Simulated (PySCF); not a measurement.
# CH3O (hydroxymethyl radical) at UMP2/6-31G

What is the vertical ionisation energy of CH3O (hydroxymethyl radical) at UMP2/6-31G? The job is set up through a Python script.

The calculation is run with PySCF 2.14.0.

## 1. The molecule

CH3O: 5 atoms, total charge 0, spin state doublet. SMILES: `[CH2]O`. The shape is that of a PBE0-D4/def2-TZVP optimisation. This is one conformer, not always the lowest.

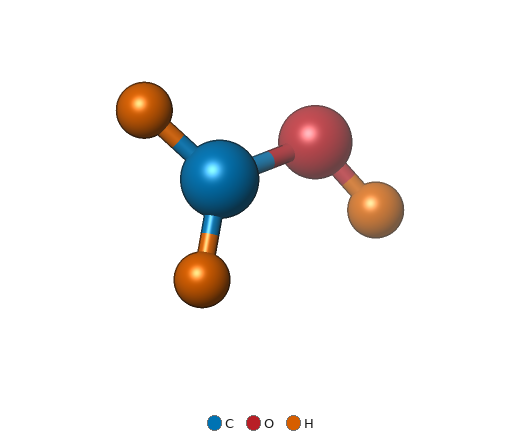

Viewed from a chosen angle; carbon blue, oxygen red, hydrogen orange.

## 2. The energy at UMP2/6-31G

The input, job.py:

```python
from pyscf import gto, mp

mol = gto.Mole()
mol.atom = '''
C       -0.327200      -0.313600       0.020200
O        0.269400       0.900700       0.120200
H       -1.375200      -0.266500      -0.236200
H        0.274300      -1.179600      -0.230000
H        1.208500       0.785300       0.284400
'''
mol.basis = '6-31g'
mol.max_memory = 1860
mol.verbose = 3
mol.charge = 0
mol.spin = 1
mol.build()

mf = mol.UHF()
mf.conv_tol = 1e-10
mf.kernel()
if not mf.converged:
    mf = mf.newton().run(mf.mo_coeff, mf.mo_occ)

pt = mp.MP2(mf, frozen=2).run()
energy = pt.e_tot
print('E = %.10f Eh' % energy)
```

Launch:

```console
$ OMP_NUM_THREADS=1 python job.py
```

Log:

```text
converged SCF energy = -114.360884735325  <S^2> = 0.7608647  2S+1 = 2.0108353
E(UMP2) = -114.555637143467  E_corr = -0.19475240814122
E(SCS-UMP2) = -114.555310673317  E_corr = -0.194425937991972
E = -114.5556371435 Eh
```

Wall time 0.74 s (1 thread of Arm Neoverse V1, shared host); peak memory 0.12 GiB.

## 3. The singlet cation, same level

The input, job.py:

```python
from pyscf import gto, mp

mol = gto.M(
    atom=[
    ('C', (-0.327200, -0.313600, 0.020200)),
    ('O', (0.269400, 0.900700, 0.120200)),
    ('H', (-1.375200, -0.266500, -0.236200)),
    ('H', (0.274300, -1.179600, -0.230000)),
    ('H', (1.208500, 0.785300, 0.284400)),
],
    charge=1,
    basis='6-31g',
    max_memory=1860,
    verbose=4,
)

calc0 = mol.RHF()
calc0.conv_tol = 1e-10
calc0.kernel()
if not calc0.converged:
    calc0 = calc0.newton().run(calc0.mo_coeff, calc0.mo_occ)

pt = mp.MP2(calc0, frozen=2).run()
e_final = pt.e_tot
print(f'total energy: {e_final:.8f} hartree')
```

Launch:

```console
$ OMP_NUM_THREADS=1 python job.py
```

Log:

```text
PySCF version 2.14.0

[INPUT] num. atoms = 5
[INPUT] num. electrons = 16
[INPUT] charge = 1
[INPUT] spin (= nelec alpha-beta = 2S) = 0
[INPUT] symmetry False subgroup None
[INPUT] Mole.unit = angstrom
[INPUT] Symbol           X                Y                Z      unit          X                Y                Z       unit  Magmom
[INPUT]  1 C     -0.327200000000  -0.313600000000   0.020200000000 AA   -0.618318387958  -0.592618112664   0.038172467716 Bohr   0.0
[INPUT]  2 O      0.269400000000   0.900700000000   0.120200000000 AA    0.509092217958   1.702076320396   0.227145080173 Bohr   0.0
[INPUT]  3 H     -1.375200000000  -0.266500000000  -0.236200000000 AA   -2.598751366502  -0.503612012197  -0.446353310622 Bohr   0.0
[INPUT]  4 H      0.274300000000  -1.179600000000  -0.230000000000 AA    0.518351875968  -2.229120936537  -0.434637008650 Bohr   0.0
[INPUT]  5 H      1.208500000000   0.785300000000   0.284400000000 AA    2.283734021537   1.484001925621   0.537438109826 Bohr   0.0

nuclear repulsion = 35.4444485426865
number of shells = 16
number of NR pGTOs = 56
number of NR cGTOs = 24
basis = 6-31g
ecp = {}

******** <class 'pyscf.scf.hf.RHF'> ********
method = RHF
initial guess = minao
damping factor = 0
level_shift factor = 0
DIIS = <class 'pyscf.scf.diis.CDIIS'>
diis_start_cycle = 1
diis_space = 8
diis_damp = 0
SCF conv_tol = 1e-10
SCF conv_tol_grad = None
SCF max_cycles = 50
direct_scf = True
direct_scf_tol = 1e-13
Set gradient conv threshold to 1e-05
Initial guess from minao.
init E= -114.452559892387
  HOMO = -0.411584378793275  LUMO = -0.0558046993195762  gap/eV = 9.68126
cycle= 1 E= -113.977182422126  delta_E= 0.475  |g|= 0.54  |ddm|= 1.74
  HOMO = -0.851575266784525  LUMO = -0.338940944326967  gap/eV = 13.94949
cycle= 2 E= -114.048984490912  delta_E= -0.0718  |g|= 0.323  |ddm|= 0.66
  HOMO = -0.87636652706926  LUMO = -0.262326146595609  gap/eV = 16.70889
cycle= 3 E= -114.07038102081  delta_E= -0.0214  |g|= 0.0774  |ddm|= 0.252
  HOMO = -0.851245208546772  LUMO = -0.239405017241873  gap/eV = 16.64902
cycle= 4 E= -114.071628829474  delta_E= -0.00125  |g|= 0.0133  |ddm|= 0.058
  HOMO = -0.854520460832328  LUMO = -0.241251220452636  gap/eV = 16.68791
cycle= 5 E= -114.071723183176  delta_E= -9.44e-05  |g|= 0.00371  |ddm|= 0.0227
  HOMO = -0.854398766743752  LUMO = -0.241111172944164  gap/eV = 16.68841
cycle= 6 E= -114.071735393087  delta_E= -1.22e-05  |g|= 0.00135  |ddm|= 0.00805
  HOMO = -0.854397130474554  LUMO = -0.24104547829848  gap/eV = 16.69015
cycle= 7 E= -114.071737288733  delta_E= -1.9e-06  |g|= 0.00033  |ddm|= 0.00345
  HOMO = -0.854392363036675  LUMO = -0.241095640931605  gap/eV = 16.68865
cycle= 8 E= -114.071737409691  delta_E= -1.21e-07  |g|= 6.34e-05  |ddm|= 0.00093
  HOMO = -0.854388775007568  LUMO = -0.241087003330007  gap/eV = 16.68879
cycle= 9 E= -114.071737414185  delta_E= -4.49e-09  |g|= 1.59e-05  |ddm|= 0.000172
  HOMO = -0.854390342564333  LUMO = -0.241088746322628  gap/eV = 16.68879
cycle= 10 E= -114.071737414541  delta_E= -3.56e-10  |g|= 5.02e-06  |ddm|= 4.64e-05
  HOMO = -0.854390794871759  LUMO = -0.241088849556154  gap/eV = 16.68880
cycle= 11 E= -114.07173741458  delta_E= -3.89e-11  |g|= 1.27e-06  |ddm|= 1.47e-05
  HOMO = -0.854390832341304  LUMO = -0.241088745346031  gap/eV = 16.68880
Extra cycle  E= -114.071737414582  delta_E= -1.76e-12  |g|= 7.05e-07  |ddm|= 1.98e-06
converged SCF energy = -114.071737414582

******** <class 'pyscf.mp.mp2.RMP2'> ********
nocc = 6, nmo = 22
frozen orbitals 2
E(RMP2) = -114.284569864455  E_corr = -0.212832449873119
E(SCS-RMP2) = -114.284226434826  E_corr = -0.21248902024453
E_corr(same-spin) = -0.0495114456960146
E_corr(oppo-spin) = -0.163321004177105
total energy: -114.28456986 hartree
```

Wall time 0.74 s (1 thread of Arm Neoverse V1, shared host); peak memory 0.12 GiB.

## 4. Summary of results

Level: UMP2/6-31G, 2 core orbitals frozen.

| quantity | value |
| --- | --- |
| doublet CH3O: total energy | -114.55564 Eh |
| doublet CH3O: dipole moment (Hartree–Fock density) | 2.11 D |
| doublet CH3O: HOMO energy (Hartree–Fock orbitals) (highest over α and β) | -9.21 eV |
| doublet CH3O: LUMO energy (Hartree–Fock orbitals) (lowest over α and β) | 4.83 eV |
| doublet CH3O: correlation energy (2 core orbitals frozen) | -194.8 mEh |
| doublet CH3O: ⟨S²⟩ of the reference determinant | 0.761 |
| singlet cation: total energy | -114.28457 Eh |
| singlet cation: HOMO energy (Hartree–Fock orbitals) | -23.25 eV |
| singlet cation: LUMO energy (Hartree–Fock orbitals) | -6.56 eV |
| singlet cation: HOMO–LUMO gap (Hartree–Fock orbitals) | 16.69 eV |
| singlet cation: correlation energy (2 core orbitals frozen) | -212.8 mEh |
| vertical ionisation energy (to the singlet cation) | 7.376 eV |

In words: The vertical ionisation energy comes to 7.38 eV (170 kcal/mol). Only the singlet of the ionised species was computed; a triplet could lie lower. Mulliken charges (singlet cation) of the mean-field density run from -0.51 on O2 to +0.51 on H5; they depend strongly on the basis.
